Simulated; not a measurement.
# Calculations on Si₃H₇O₃F and related structures

**1. Relaxation**

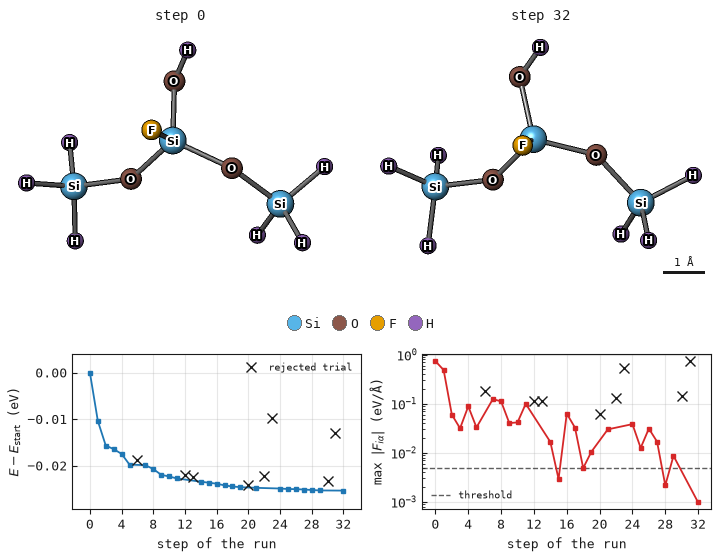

First and last geometry of a relaxation of Si3H7O3F, with the history of the run. The picture is a ball-and-stick view, seen at a tilt.

It is one of the separated products of a reaction.

The calculation used RKS PBE0-D4/def2-TZVP.

The input:
```yaml
crystal:
  periodic: [false, false, false]
  atoms:
    - {symbol: Si, position_ang: [-1.061128, 0.815180, 1.218966]}
    - {symbol: O, position_ang: [-0.103006, 2.014572, 0.774046]}
    - {symbol: Si, position_ang: [1.233972, 2.473923, -0.072786]}
    - {symbol: O, position_ang: [-0.222112, -0.497654, 1.580639]}
    - {symbol: Si, position_ang: [-0.154180, -2.123239, 1.807238]}
    - {symbol: F, position_ang: [-1.890037, 1.311941, 2.471739]}
    - {symbol: O, position_ang: [-2.131569, 0.398630, 0.047739]}
    - {symbol: H, position_ang: [2.140246, 1.318643, -0.279760]}
    - {symbol: H, position_ang: [0.825141, 3.064696, -1.366569]}
    - {symbol: H, position_ang: [1.927212, 3.500082, 0.745170]}
    - {symbol: H, position_ang: [-0.840077, -2.815519, 0.688120]}
    - {symbol: H, position_ang: [-0.821278, -2.466794, 3.087520]}
    - {symbol: H, position_ang: [1.271760, -2.518335, 1.856359]}
    - {symbol: H, position_ang: [-2.892736, 0.966616, -0.085029]}
basis:
  gaussian: {orbitals: def2-TZVP}
hamiltonian: {xc: pbe0, dispersion: d4}
relax: {f_tol: 0.005, max_steps: 200}
```

Launched with:
```bash
dft run in.yaml --threads 4 --pin off --events-out ev --progress --plain --max-ram 41984MiB --backend cuda --devices 0, --max-vram 37GiB
```

**What do the curves and the structures tell?**

It converged. Over 24 accepted moves (32 points after the start) the energy falls by 0.025 eV. Largest force component: 0.74 eV/Å at the start, 0.00097 eV/Å at the end. The line search rejected the trial steps at points 6, 12, 13, 20, 22, 23, 30, 31 of the run, counted from 0. The forces were under the threshold at step 15 (counted from 0), but the run went on from there. The atom that moves furthest after the best rigid fit is O2 (0.54 Å). Largest moves by element: O 0.54 Å, F 0.47 Å, H 0.46 Å, Si 0.06 Å. Some distances before and after: Si1–O7 1.640 → 1.620 Å, Si1–O2 1.598 → 1.608 Å, O2–Si3 1.648 → 1.640 Å, Si1–O4 1.599 → 1.604 Å. Bond angles that change, for instance: O2–Si3–H10 106.8° → 109.9°, Si1–O4–Si5 149.9° → 147.0°, F6–Si1–O7 107.6° → 109.7°. Among other motions, groups turn about Si1–O2 by about 65°, O2–Si3 by about 65°. The run took about 80 s of wall time on a shared GPU.

```tsv
step	E − E(0), eV	largest force component, eV/Å	note
0	0.0000	0.7399	
1	-0.0104	0.4883	
2	-0.0157	0.0600	
3	-0.0164	0.0316	
4	-0.0175	0.0886	
5	-0.0198	0.0329	
6	-0.0189	0.1800	rejected
7	-0.0199	0.1246	
8	-0.0207	0.1118	
9	-0.0220	0.0404	
10	-0.0223	0.0417	
11	-0.0227	0.0997	
12	-0.0220	0.1164	rejected
13	-0.0223	0.1138	rejected
15	-0.0237	0.0029	
16	-0.0239	0.0629	
17	-0.0242	0.0326	
18	-0.0245	0.0049	
19	-0.0246	0.0105	
20	-0.0242	0.0627	rejected
22	-0.0222	0.1310	rejected
23	-0.0096	0.5373	rejected
24	-0.0249	0.0384	
25	-0.0250	0.0126	
26	-0.0250	0.0311	
27	-0.0251	0.0169	
29	-0.0253	0.0087	
30	-0.0232	0.1459	rejected
31	-0.0130	0.7487	rejected
32	-0.0254	0.0010
```

**2. Relaxation**

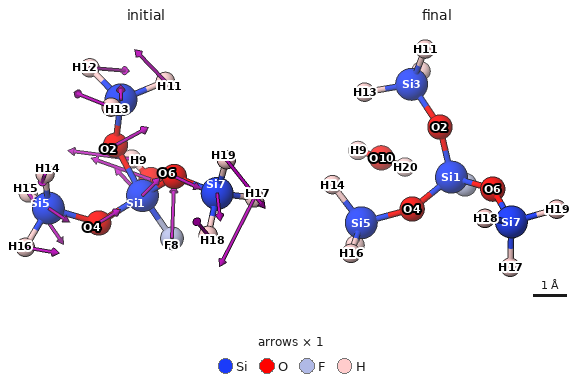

The structure of Si$_{4}$H$_{11}$O$_{4}$F (started from a transition state, displaced along its imaginary mode) before (left) and after (right) a relaxation, at one scale. The purple arrows give the displacements, at their true length.

A ball-and-stick model, seen at a tilt.

All numbers below come from RKS PBE0-D4/def2-TZVP.

Input
```yaml
crystal:
  periodic: [false, false, false]
  atoms:
    - {symbol: Si, position_ang: [-0.623877, 0.308598, 0.487610]}
    - {symbol: O, position_ang: [-0.153908, 0.172707, -1.222218]}
    - {symbol: Si, position_ang: [0.669749, -1.007048, -1.996170]}
    - {symbol: O, position_ang: [0.175912, 1.697876, 0.741414]}
    - {symbol: Si, position_ang: [1.243853, 2.544598, -0.180223]}
    - {symbol: O, position_ang: [-0.042673, -1.161957, 0.848317]}
    - {symbol: Si, position_ang: [-0.085752, -2.172176, 2.139861]}
    - {symbol: F, position_ang: [-1.603533, 0.468384, 1.808350]}
    - {symbol: H, position_ang: [-1.759098, 0.546766, -1.241210]}
    - {symbol: O, position_ang: [-2.211174, 0.463306, -0.497942]}
    - {symbol: H, position_ang: [-0.051291, -2.312694, -1.954505]}
    - {symbol: H, position_ang: [0.811235, -0.615210, -3.427887]}
    - {symbol: H, position_ang: [2.010331, -1.152250, -1.384828]}
    - {symbol: H, position_ang: [2.332036, 1.685483, -0.703938]}
    - {symbol: H, position_ang: [0.539497, 3.204104, -1.310690]}
    - {symbol: H, position_ang: [1.819639, 3.585471, 0.706335]}
    - {symbol: H, position_ang: [-1.469186, -2.654756, 2.373709]}
    - {symbol: H, position_ang: [0.426961, -1.486922, 3.349952]}
    - {symbol: H, position_ang: [0.792563, -3.310173, 1.785132]}
    - {symbol: H, position_ang: [-2.821381, 1.195894, -0.321069]}
basis:
  gaussian: {orbitals: def2-TZVP}
hamiltonian: {xc: pbe0, dispersion: d4}
relax: {f_tol: 0.005, max_steps: 200}
```

Run as
```bash
dft run in.yaml --threads 4 --pin off --events-out ev --progress --plain --max-ram 41984MiB --backend cuda --devices 0, --max-vram 37GiB
```

What changed between the two?

The energy falls by 1.499 eV in 134 accepted moves (153 points after the start). The largest force component goes from 6.6 to 0.005 eV/Å. The line search rejected the trial steps at points 13, 17, 22, 27, 36, 58, 73, 80 and more of the run, counted from 0. 1 step only repeated the SCF at the same geometry. The forces were under the threshold at step 145 (counted from 0), but the run went on from there. The atom that moves furthest after the best rigid fit is H17 (2.58 Å). Largest moves by element: H 2.58 Å, O 1.99 Å, F 1.81 Å, Si 1.02 Å. Among the contacts that change: Si1–H9 2.082 → 4.041 Å, Si1–O10 1.875 → 3.085 Å, Si1–O2 1.778 → 1.601 Å, H9–O10 0.874 → 0.959 Å. Bonds break, among them: Si1–O10 (1.87 → 3.09 Å). Bond angles that change, for instance: O2–Si1–F8 158.9° → 108.7°, Si1–O2–Si3 130.1° → 150.0°, O2–Si1–O4 94.9° → 113.4°. Among other motions, groups turn about Si1–O2 by about 175°, O2–Si3 by about 115°. The run took about 300 s of wall time on a shared GPU.

**3. Reaction**

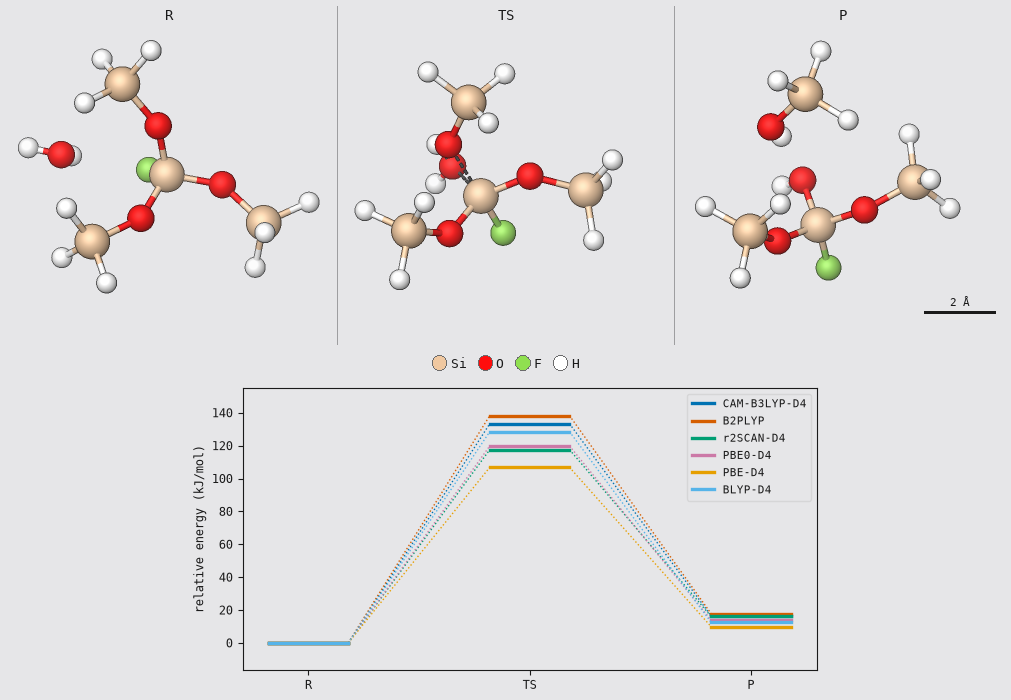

A reaction step of Si4H11O4F, with its energy diagram. A ball-and-stick model, seen at a tilt. Dashed sticks mark bonds that form or break.

Stationary points at PBE0-D4/def2-TZVP, single-point energies with CAM-B3LYP-D4, B2PLYP, r2SCAN-D4, PBE0-D4, PBE-D4, BLYP-D4 (def2-TZVPP where no basis is named). The energies are electronic, without zero-point or thermal terms, and both ends are the relaxed geometries reached downhill from the saddle, with any fragments still in contact.

What happens, and what does it cost?

Counted by bonded pieces, R holds H₂O + Si₄H₉O₃F and P holds SiH₄O + Si₃H₇O₃F. From R over the saddle to P, bonds form: O–Si (3.09 → 1.80 → 1.64 Å), H–O (3.92 → 1.29 → 0.97 Å). Bonds break: O–Si (1.60 → 1.88 → 3.35 Å), H–O (0.96 → 1.13 → 1.91 Å). The saddle has one imaginary mode, 932i cm⁻¹. With CAM-B3LYP-D4 the barrier is 133.4 kJ/mol from R and 116.8 kJ/mol from P, and P lies 16.6 kJ/mol above R.

```tsv
level	barrier from R (kJ/mol)	barrier from P (kJ/mol)	P less R (kJ/mol)
CAM-B3LYP-D4	133.4	116.8	16.6
B2PLYP	138.3	120.4	17.9
r2SCAN-D4	117.6	101.4	16.2
PBE0-D4	119.9	105.9	14.0
PBE-D4	106.9	96.9	9.9
BLYP-D4	128.5	115.9	12.7
```

Limits of the set-up: the start holds two separate molecules, 2.3 Å apart at their closest, whose relative position is a soft coordinate.

Hardware for the timed runs behind this: one NVIDIA H100 GPU, with 4 threads of AMD EPYC 7R13. The hosts and some GPUs were shared, and the program was a development build.
